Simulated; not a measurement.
System: LaW₃F, space group Pm-3m, 5 atoms in the cell.

```cif
data_structure
_symmetry_space_group_name_H-M 'P 1'
_symmetry_Int_Tables_number 1
_cell_length_a 4.4919
_cell_length_b 4.4919
_cell_length_c 4.4919
_cell_angle_alpha 90.000
_cell_angle_beta 90.000
_cell_angle_gamma 90.000
_cell_volume 90.63
loop_
_atom_site_label
_atom_site_type_symbol
_atom_site_fract_x
_atom_site_fract_y
_atom_site_fract_z
_atom_site_occupancy
La1 La 0.50000 0.50000 0.50000 1
W1 W 0.00000 0.00000 0.50000 1
W2 W 0.50000 0.00000 0.00000 1
W3 W 0.00000 0.50000 0.00000 1
F1 F 0.00000 0.00000 0.00000 1
```

DFT PBE, scalar-relativistic, plane waves, PAW, no spin polarisation, 8×8×8 k mesh, 420 eV cutoff.

What will the band structure look like? The path is Γ–X–M–Γ–R–X|R–M.

A metal: 5 bands cross the Fermi level along this path. Bands cross the Fermi level on every line of the path. At M the nearest levels lie 0.47 eV below and 0.14 eV above the Fermi level.

The structure is an invented one, so it need not be a known or stable phase. Spin-orbit coupling is left out, which matters for W.

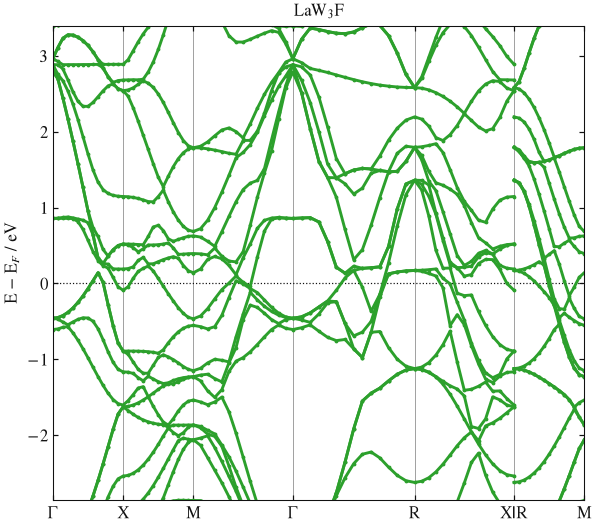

Band structure. Energies are counted from the Fermi level.

Timing: the PBE single point behind this (5 atoms in its input) took 47 s of wall time on one thread of Arm Neoverse V2, with a peak memory of 0.47 GiB. Launch command: `dft run input.yaml --threads 1 --pin off --max-ram 2048MiB --backend cpu --events-out ev --progress --plain --runs-dir out`. The host was shared with other jobs. The program was a development build.
